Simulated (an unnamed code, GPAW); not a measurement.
# 1T-MgBr2 under alpha-Ga2Se3 ferroelectric layer, AB in an electric field, part 3 of 3

Aim: the dipole that a field along the normal induces in 1T-MgBr2 under alpha-Ga2Se3 ferroelectric layer, AB.

GPAW 26.7.0 and the unnamed code; unnamed-code plane waves; layer without images along its normal, relaxation of atoms and in-plane cell, with D3(BJ) dispersion (the session's first sound run).

So far. Step 8 (In a field): The dipole is now 0.00495 e Å, against -0.082 in the run without a field.

**9. In a field**

Level of this step: GPAW, PAW setups; slab in vacuum (GPAW).

run.py

```python
import json
import numpy as np
from ase import Atoms
from gpaw import GPAW, PW
from gpaw.external import ConstantElectricField

slab = Atoms(
    ['Br', 'Mg', 'Br', 'Se', 'Ga', 'Se', 'Ga', 'Se'],
    positions=[
        [1.89850, 1.09610, 7.00000],
        [-0.00000, 0.00000, 8.52526],
        [-0.00000, 2.19220, 10.04859],
        [-0.00000, 2.19220, 13.88239],
        [1.89850, 1.09610, 15.03237],
        [1.89850, 1.09610, 17.37422],
        [0.00000, 0.00000, 18.96327],
        [-0.00000, 2.19220, 20.21518]],
    cell=[[3.797, -0.0, -0.0], [-1.8985, 3.2883, -0.0], [-0.0, -0.0, 27.2152]],
    pbc=[True, True, False])

slab.calc = GPAW(mode=PW(400), xc='PBE', kpts={'size': (9, 9, 1), 'gamma': True},
                 occupations={'name': 'fermi-dirac', 'width': 0.05}, nbands='140%',
                 convergence={'density': 1e-05}, maxiter=200,
                 poissonsolver={'dipolelayer': 'xy'},
                 external=ConstantElectricField(0.2, [0, 0, 1]),
                 symmetry={'tolerance': 1e-3}, txt='slab.txt')
result = {}
energy = slab.get_potential_energy()
fermi = slab.calc.get_fermi_level()
v = slab.calc.get_electrostatic_potential().mean((0, 1)) - fermi
n = slab.calc.get_pseudo_density().mean((0, 1))
L = slab.cell[2, 2]
z = np.arange(len(v)) * L / len(v)
low, high = slab.positions[:, 2].min(), slab.positions[:, 2].max()
below, above = np.interp([low - 4.8, high + 4.8], z, v)
slopes = [np.interp(x, z, np.gradient(v, z)) for x in (low - 4.8, high + 4.8)]
eps = np.array([[slab.calc.get_eigenvalues(k, s) for k in range(len(slab.calc.get_ibz_k_points()))]
                for s in range(slab.calc.get_number_of_spins())]) - fermi
top, bottom = eps[eps < 0].max(), eps[eps > 0].min()
dipole = slab.get_dipole_moment()[2]
print(f'energy {energy:.4f} eV, Fermi level {fermi:.4f} eV, dipole {dipole:.5f} e A')
print(f'potential 4.8 A off the faces, from the Fermi level: lower {below:.4f} eV, upper {above:.4f} eV')
print(f'slope of the potential there: lower {slopes[0]:.5f}, upper {slopes[1]:.5f} eV/A')
print(f'nearest levels on the mesh: {top:.4f} and {bottom:.4f} eV')
print('magnetic moment', round(slab.get_magnetic_moment(), 3))
result.update(energy=energy, fermi=fermi, dipole=dipole, below=below, above=above, slopes=slopes, edges=[top, bottom],
              z=z.tolist(), v=v.tolist(), n=n.tolist(), positions=slab.positions.tolist(),
              forces=slab.get_forces(apply_constraint=False).tolist(), moments=slab.get_magnetic_moments().tolist())
json.dump(result, open('result.json', 'w'))
```

Launch:

```sh
OMP_NUM_THREADS=1 OPENBLAS_NUM_THREADS=1 python run.py
```

What it wrote:

```text
energy -28.1180 eV, Fermi level 0.9736 eV, dipole 0.09226 e A
potential 4.8 A off the faces, from the Fermi level: lower 5.3047 eV, upper 3.9677 eV
slope of the potential there: lower -0.00001, upper 0.00001 eV/A
nearest levels on the mesh: -0.5544 and 0.4429 eV
magnetic moment 0.0
```

The electrostatic potential energy of an electron (without an applied field's), less the Fermi level, planar mean oscillates, so the rows of the table below give means over windows of 2 Å about each position, cut where the curve ends. Its maxima inside the range that stand out by 2 % of the span (Å: eV): 2.3: 5.30, 7.9: -2.93, 9.2: -3.12, 11.9: 4.13, 14.6: -8.88, 16.2: 1.34, 18.1: -3.46, 19.5: -7.27. Its minima: 7.0: -12.6, 8.5: -6.72, 10.0: -13.1, 13.9: -16.6, 15.0: -10.5, 17.4: -14.9, 19.0: -10.2, 20.2: -16.2.

Electrostatic potential energy of an electron (without an applied field's), less the Fermi level, planar mean against z; means over each step:

```tsv
z (Å)	electrostatic potential energy of an electron (without an applied field's), less the Fermi level, planar mean (eV)
0	5.18
2	5.30
4	5.29
6	0.389
8	-6.02
10	-5.97
12	3.49
14	-9.46
16	-2.82
18	-8.39
20	-9.35
22	3.28
24	3.97
26	3.98
```

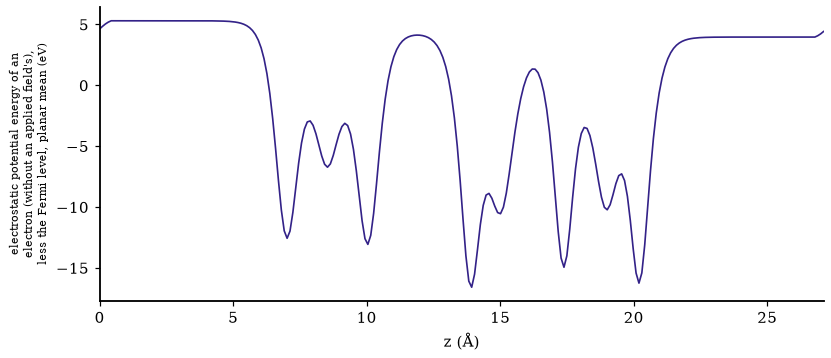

Electrostatic potential energy of an electron (without an applied field's), less the Fermi level, planar mean against z.

The dipole is now 0.0923 e Å, against -0.082 in the run without a field.

**10. In a field**

run.py: that of step 9 with these lines changed.

```diff
@@ -24,3 +24,3 @@
                  poissonsolver={'dipolelayer': 'xy'},
-                 external=ConstantElectricField(0.2, [0, 0, 1]),
+                 external=ConstantElectricField(0.3, [0, 0, 1]),
                  symmetry={'tolerance': 1e-3}, txt='slab.txt')
```

What it wrote:

```text
energy -28.1316 eV, Fermi level 1.0673 eV, dipole 0.17964 e A
potential 4.8 A off the faces, from the Fermi level: lower 5.8246 eV, upper 3.2212 eV
slope of the potential there: lower -0.00002, upper -0.00000 eV/A
nearest levels on the mesh: -0.5376 and 0.4247 eV
magnetic moment 0.0
```

The dipole is now 0.180 e Å, against -0.082 in the run without a field.

**11. The series**

The members are put on one axis.

This step: induced dipole against applied field (GPAW 26.7.0).

Table of dipole along the normal by field:

```tsv
field (V/Å)	dipole along the normal (e·Å)
-0.200	-0.257
-0.100	-0.170
-0.050	-0.126
0.000	-0.0824
0.050	-0.0387
0.100	0.00495
0.200	0.0923
0.300	0.180
```

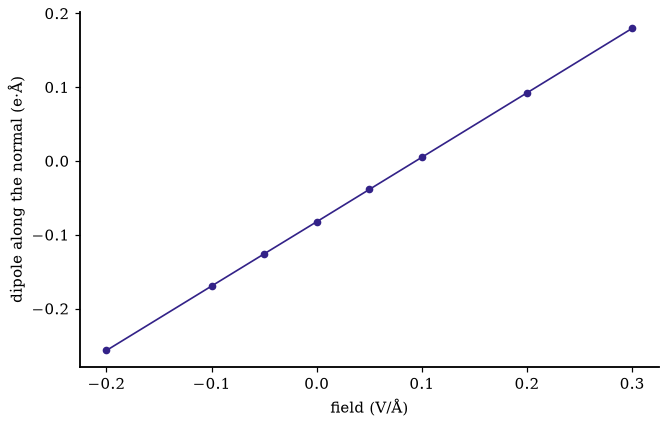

Dipole along the normal against field.

**12. A changed run**

One more run, with changed settings.

This step: GPAW, PAW setups; slab in vacuum (GPAW 26.7.0).

run.py: that of step 10 with these lines changed.

```diff
@@ -4,3 +4,2 @@
 from gpaw import GPAW, PW
-from gpaw.external import ConstantElectricField
 
@@ -20,7 +19,6 @@
 
-slab.calc = GPAW(mode=PW(400), xc='PBE', kpts={'size': (9, 9, 1), 'gamma': True},
+slab.calc = GPAW(mode=PW(400), xc='PBE', kpts={'size': (1, 1, 1), 'gamma': True},
                  occupations={'name': 'fermi-dirac', 'width': 0.05}, nbands='140%',
-                 convergence={'density': 1e-05}, maxiter=200,
+                 convergence={'density': 1e-05}, maxiter=100,
                  poissonsolver={'dipolelayer': 'xy'},
-                 external=ConstantElectricField(0.3, [0, 0, 1]),
                  symmetry={'tolerance': 1e-3}, txt='slab.txt')
```

What it wrote:

```text
energy 0.2552 eV, Fermi level 0.8662 eV, dipole -0.02534 e A
potential 4.8 A off the faces, from the Fermi level: lower 4.7853 eV, upper 5.1513 eV
slope of the potential there: lower -0.00008, upper 0.00022 eV/A
nearest levels on the mesh: -0.5530 and 0.5182 eV
magnetic moment 0.0
```

The run finished. A setting was moved off its sound value on purpose, so it serves as a test and not as the result.

The fault put into the input: one k-point (kpts = [1, 1]).

Side by side:

```tsv
quantity	this run	sound run	difference
dipole along the normal (e·Å)	-0.025344	-0.082407	0.0571
upper work function (eV)	5.1513	5.4689	-0.318
lower work function (eV)	4.7853	4.2758	0.509
upper ionisation energy (eV)	5.7043	6.0515	-0.347
```

The two runs differ clearly in the dipole along the normal: -0.0253 e·Å against -0.0824 e·Å.

**13. Results**

```json
{"work function, upper and lower face (Fermi level placed in the gap by the smearing)": "5.469 and 4.276 eV", "ionisation energy from the upper face (highest filled level on the mesh)": "6.05 eV", "electron affinity from the upper face (lowest empty Kohn-Sham level on the mesh)": "4.99 eV", "dipole along the normal": "-0.0824 e Å", "induced dipole per field": "0.873 e Å per V/Å", "out-of-plane polarisability per area, α/(ε0 A)": "12.7 Å"}
```

In words: The field induces 0.873 e Å per V/Å, a polarisable thickness α/(ε0 A) of 12.7 Å beside 13.2 Å between the outermost nuclei. A perfect conductor would give the distance between its two image planes; a dielectric of thickness t gives t(1 - 1/ε). The two faces differ by 1.2 eV, the step that the slab's dipole makes (e p/(ε0 A) gives 1.2 eV), so the dipole layer is needed. The levels nearest the Fermi level on the mesh lie 1.06 eV apart, so the slab is gapped there: the smearing puts the Fermi level inside the gap, and from either face the ionisation energy is the work function plus 0.58 eV. Both are Kohn-Sham levels on the mesh, and semilocal gaps are too small, so the affinity tends to come out too large and the ionisation energy too small. The induced dipole is linear in the field over this range. The layers' spacing was relaxed with a D3(BJ) dispersion term, which the later single points do not need. The two layers were forced onto one 1×1 cell, so each is strained from its own lattice constant, in some pairs by much; the numbers describe this forced stack. The layer's cell and atoms come from the relaxation; spin-orbit coupling and temperature are left out.

[Logs are printed without paths, hosts, clocks, repeated set-up lines and the standing remarks that a program may print on its own settings, such as how far it seeks lower states.]

[Hosts, paths, dates, database ids (printed as entryN), source tags and the programs' standing remarks are cut or masked in the printed files.]
